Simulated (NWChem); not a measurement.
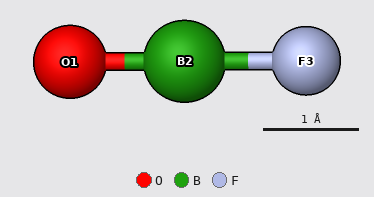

Fig. 1: The structure as given in the input (ball-and-stick view, seen on its broad side; atoms are numbered from 1 in the order of the input). Bond lengths as drawn: B–F 1.28 Å and B–O 1.21 Å.

## Geometry relaxation, with input and output: BOF (part 1 of 4)

System: BOF, SMILES O=BF.
Method: PBE0/6-311+G**, RKS (NWChem 7.3.0).

The geometry comes from this level: PBE0-D4/def2-TZVP.

**Log**
```
Northwest Computational Chemistry Package (NWChem) 7.3.0
             --------------------------------------------------------

           Job information
           ---------------

    nwchem branch   = 7.3.0
    use scalapack   = T
    input           = calc.nw
    prefix          = calc.
    data base       = ./calc.db
    status          = startup
    nproc           =        1

           Memory information
           ------------------

    heap     =     72089594 doubles =      550.0 Mbytes
    stack    =     72089599 doubles =      550.0 Mbytes
    global   =    144179200 doubles =     1100.0 Mbytes (distinct from heap & stack)
    total    =    288358393 doubles =     2200.0 Mbytes
    verify   = yes
    hardfail = no

           Directory information
           ---------------------

  0 permanent = .
  0 scratch   = .

                                NWChem Input Module
                                -------------------

                                   BFO optimise
                                   ------------

 Scaling coordinates for geometry "geometry" by  1.889725989
 (inverse scale =  0.529177249)

 ORDER OF PRIMARY AXIS IS BEING SET TO 4
 C4V symmetry detected

          ------
          auto-z
          ------
  autoz: insufficient variables                     2                    3
     1 autoz failed with cvr_scaling = 1.2 changing to 1.3
  autoz: insufficient variables                     2                    3
     2 autoz failed with cvr_scaling = 1.3 changing to 1.4
  autoz: insufficient variables                     2                    3
     3 autoz failed with cvr_scaling = 1.4 changing to 1.5
  autoz: insufficient variables                     2                    3
     4 autoz failed with cvr_scaling = 1.5 changing to 1.6
  autoz: insufficient variables                     2                    3
     5 autoz failed with cvr_scaling = 1.6 changing to 1.7
  autoz: insufficient variables                     2                    3

 AUTOZ failed to generate good internal coordinates.
 Cartesian coordinates will be used in optimizations.

                             Geometry "geometry" -> ""
                             -------------------------

 Output coordinates in angstroms (scale by  1.889725989 to convert to a.u.)

  No.       Tag          Charge          X              Y              Z
 ---- ---------------- ---------- -------------- -------------- --------------
    1 O                    8.0000     0.00000000     0.00000000     1.29191520
    2 B                    5.0000     0.00000000     0.00000000     0.08599394
    3 F                    9.0000     0.00000000     0.00000000    -1.19614347

      Atomic Mass
      -----------

      O                 15.994910
      B                 11.009310
      F                 18.998400

 Effective nuclear repulsion energy (a.u.)      51.4389538809

            Nuclear Dipole moment (a.u.)
            ----------------------------
        X                 Y               Z
 ---------------- ---------------- ----------------
     0.0000000000     0.0000000000    -0.0000000000

      Symmetry information
      --------------------

 Group name             C4v
 Group number             18
 Group order               8
 No. of unique centers     3

      Symmetry unique atoms

     1    2    3

            XYZ format geometry
            -------------------
     3
 geometry
 O                     0.00000000     0.00000000     1.29191520
 B                     0.00000000     0.00000000     0.08599394
 F                     0.00000000     0.00000000    -1.19614347

 ==============================================================================
                                internuclear distances
 ------------------------------------------------------------------------------
       center one      |      center two      | atomic units |  angstroms
 ------------------------------------------------------------------------------
    2 B                |   1 O                |     2.27886  |     1.20592
    3 F                |   2 B                |     2.42289  |     1.28214
 ------------------------------------------------------------------------------
                         number of included internuclear distances:          2
 ==============================================================================

 ==============================================================================
                                 internuclear angles
 ------------------------------------------------------------------------------
        center 1       |       center 2       |       center 3       |  degrees
 ------------------------------------------------------------------------------
    1 O                |   2 B                |   3 F                |   180.00
 ------------------------------------------------------------------------------
                            number of included internuclear angles:          1
 ==============================================================================

                      Basis "ao basis" -> "" (spherical)
                      -----
  [basis functions not shown]

 Summary of "ao basis" -> "" (spherical)
 ------------------------------------------------------------------------------
       Tag                 Description            Shells   Functions and Types
 ---------------- ------------------------------  ------  ---------------------
 O                         6-311+G**                10       22   5s4p1d
 B                         6-311+G**                10       22   5s4p1d
 F                         6-311+G**                10       22   5s4p1d

                           NWChem Geometry Optimization
                           ----------------------------

                                   BFO optimise

 maximum gradient threshold         (gmax) =   0.000015
 rms gradient threshold             (grms) =   0.000010
 maximum cartesian step threshold   (xmax) =   0.000060
 rms cartesian step threshold       (xrms) =   0.000040
 fixed trust radius                (trust) =   0.300000
 maximum step size to saddle      (sadstp) =   0.100000
 energy precision                  (eprec) =   5.0D-06
 maximum number of steps          (nptopt) =   40
 initial hessian option           (inhess) =    0
 line search option               (linopt) =    1
 hessian update option            (modupd) =    1
 saddle point option              (modsad) =    0
 initial eigen-mode to follow     (moddir) =    0
 initial variable to follow       (vardir) =    0
 follow first negative mode     (firstneg) =    T
 apply conjugacy                    (opcg) =    F
 source of zmatrix                         =

          -------------------
          Energy Minimization
          -------------------

 Using diagonal initial Hessian

          --------
          Step   0
          --------

                         Geometry "geometry" -> "geometry"
                         ---------------------------------

 Output coordinates in angstroms (scale by  1.889725989 to convert to a.u.)

  No.       Tag          Charge          X              Y              Z
 ---- ---------------- ---------- -------------- -------------- --------------
    1 O                    8.0000     0.00000000     0.00000000     1.29191520
    2 B                    5.0000     0.00000000     0.00000000     0.08599394
    3 F                    9.0000     0.00000000     0.00000000    -1.19614347

      Atomic Mass
      -----------

      O                 15.994910
      B                 11.009310
      F                 18.998400

 Effective nuclear repulsion energy (a.u.)      51.4389538809

            Nuclear Dipole moment (a.u.)
            ----------------------------
        X                 Y               Z
 ---------------- ---------------- ----------------
     0.0000000000     0.0000000000    -0.0000000000

      Symmetry information
      --------------------

 Group name             C4v
 Group number             18
 Group order               8
 No. of unique centers     3

      Symmetry unique atoms

     1    2    3

                                 NWChem DFT Module
                                 -----------------

                                   BFO optimise

  Caching 1-el integrals

 !! scf_movecs_sym_adapt:    6 vectors were symmetry contaminated

  Symmetry fudging

 !! scf_movecs_sym_adapt:    4 vectors were symmetry contaminated

   Time after variat. SCF:      0.2

     ---------------------------------------------
      Total Density - Mulliken Population Analysis
     ---------------------------------------------

    Atom       Charge   Shell Charges
 -----------   ------   -------------------------------------------------------
    1 O    8     8.80   1.08  0.91  1.04  1.05  2.33  0.81  1.56 -0.01  0.01  0.01
    2 B    5     4.01   1.13  0.86  0.33  0.61  0.45  0.36  0.04  0.00  0.02  0.21
    3 F    9     9.20   1.08  0.92  1.17  1.09  2.50  0.83  1.67 -0.15  0.09  0.00
   Time prior to 1st pass:      0.2

           Memory utilization after 1st SCF pass:
           Heap Space remaining (MW):       37.97            37967162
          Stack Space remaining (MW):       72.09            72089108

   convergence    iter        energy       DeltaE   RMS-Dens  Diis-err    time
 ---------------- ----- ----------------- --------- --------- ---------  ------
 d= 0,ls=0.0,diis     1   -199.7208725279 -2.51D+02  2.30D-02  1.12D+00     0.5
 d= 0,ls=0.0,diis     2   -199.3504647756  3.70D-01  1.54D-02  5.11D+00     0.8
 d= 0,ls=0.0,diis     3   -199.8462626224 -4.96D-01  2.56D-03  6.98D-02     1.1
 d= 0,ls=0.0,diis     4   -199.8495259140 -3.26D-03  8.44D-04  3.74D-02     1.4
 d= 0,ls=0.0,diis     5   -199.8521658518 -2.64D-03  1.54D-04  4.99D-04     1.6
  Resetting Diis
 d= 0,ls=0.0,diis     6   -199.8522027260 -3.69D-05  4.14D-05  1.36D-05     1.9
 d= 0,ls=0.0,diis     7   -199.8522041679 -1.44D-06  5.71D-06  1.48D-07     2.2
 d= 0,ls=0.0,diis     8   -199.8522041604  7.51D-09  2.68D-06  3.09D-07     2.5

         Total DFT energy =     -199.852204160434
      One electron energy =     -377.564038794088
           Coulomb energy =      149.212034789704
    Exchange-Corr. energy =      -22.939154036924
 Nuclear repulsion energy =       51.438953880874

 Numeric. integr. density =       21.999999992387

     Total iterative time =      2.2s

                  Occupations of the irreducible representations
                  ----------------------------------------------

                     irrep           alpha         beta
                     --------     --------     --------
                     a1                7.0          7.0
                     a2                0.0          0.0
                     b1                0.0          0.0
                     b2                0.0          0.0
                     e                 4.0          4.0

     ---------------------------------------------
      Total Density - Mulliken Population Analysis
     ---------------------------------------------

    Atom       Charge   Shell Charges
 -----------   ------   -------------------------------------------------------
    1 O    8     8.22   1.08  0.91  0.95  1.02  2.02  0.83  1.37  0.02  0.02  0.01
    2 B    5     4.76   1.13  0.85  0.54  0.65  0.81  0.33  0.14  0.00  0.02  0.28
    3 F    9     9.02   1.08  0.92  1.17  1.08  2.38  0.84  1.58 -0.14  0.10  0.01

     -------------------------------------------
      Total Density - Lowdin Population Analysis
     -------------------------------------------

    Atom       Charge   Shell Charges
 -----------   ------   -------------------------------------------------------
    1 O    8     8.06   1.03  0.95  0.95  0.81  1.94  0.55  1.39  0.12  0.31  0.02
    2 B    5     5.03   1.06  0.90  0.53  0.38  0.96  0.14  0.39  0.02  0.04  0.61
    3 F    9     8.91   1.03  0.96  1.18  0.92  2.31  0.59  1.49  0.13  0.30  0.01

                         DFT ENERGY GRADIENTS

    atom               coordinates                        gradient
                 x          y          z           x          y          z
   1 O       0.000000   0.000000   2.441366    0.000000   0.000000   0.000422
   2 B       0.000000   0.000000   0.162505    0.000000   0.000000  -0.002525
   3 F       0.000000   0.000000  -2.260383    0.000000   0.000000   0.002103

@ ---- ---------------- -------- -------- -------- -------- -------- --------
@    0    -199.85220416  0.0D+00  0.00252  0.00110  0.00000  0.00000      5.4

                                 NWChem DFT Module
                                 -----------------

                                   BFO optimise

  Caching 1-el integrals
   Time after variat. SCF:      5.5

     ---------------------------------------------
      Total Density - Mulliken Population Analysis
     ---------------------------------------------

    Atom       Charge   Shell Charges
 -----------   ------   -------------------------------------------------------
    1 O    8     8.22   1.08  0.91  0.95  1.02  2.02  0.83  1.37  0.02  0.02  0.01
    2 B    5     4.76   1.13  0.85  0.54  0.65  0.81  0.33  0.14  0.00  0.02  0.28
    3 F    9     9.02   1.08  0.92  1.17  1.08  2.38  0.84  1.58 -0.14  0.10  0.01
   Time prior to 1st pass:      5.5

           Memory utilization after 1st SCF pass:
           Heap Space remaining (MW):       37.97            37967162
          Stack Space remaining (MW):       72.09            72089108

   convergence    iter        energy       DeltaE   RMS-Dens  Diis-err    time
 ---------------- ----- ----------------- --------- --------- ---------  ------
 d= 0,ls=0.0,diis     1   -199.8522056766 -2.51D+02  1.27D-04  2.76D-05     5.8
 d= 0,ls=0.0,diis     2   -199.8522077968 -2.12D-06  2.02D-05  9.09D-06     6.1
 d= 0,ls=0.0,diis     3   -199.8522079615 -1.65D-07  1.46D-05  5.56D-06     6.4
 d= 0,ls=0.0,diis     4   -199.8522083775 -4.16D-07  4.44D-06  4.34D-07     6.6
 d= 0,ls=0.0,diis     5   -199.8522084125 -3.50D-08  1.55D-06  4.79D-08     6.9
 d= 0,ls=0.0,diis     6   -199.8522084163 -3.75D-09  1.83D-07  2.47D-10     7.2

         Total DFT energy =     -199.852208416287
      One electron energy =     -377.497584652303
           Coulomb energy =      149.179148042874
    Exchange-Corr. energy =      -22.938185020592
 Nuclear repulsion energy =       51.404413213734

 Numeric. integr. density =       21.999999990326

     Total iterative time =      1.7s

                  Occupations of the irreducible representations
                  ----------------------------------------------

                     irrep           alpha         beta
                     --------     --------     --------
                     a1                7.0          7.0
                     a2                0.0          0.0
                     b1                0.0          0.0
                     b2                0.0          0.0
                     e                 4.0          4.0

     ---------------------------------------------
      Total Density - Mulliken Population Analysis
     ---------------------------------------------

    Atom       Charge   Shell Charges
 -----------   ------   -------------------------------------------------------
    1 O    8     8.22   1.08  0.91  0.95  1.02  2.02  0.83  1.37  0.02  0.02  0.01
    2 B    5     4.76   1.13  0.85  0.54  0.65  0.81  0.33  0.14  0.00  0.02  0.28
    3 F    9     9.02   1.08  0.92  1.17  1.08  2.38  0.84  1.58 -0.14  0.10  0.01
```

The NWChem run behind this (3 atoms in its input) took 66 s of wall time on one thread of Intel Xeon Platinum 8259CL (Skylake/Cascade Lake). Launch command: `nwchem calc.nw > calc.out`. The host was shared with other jobs.
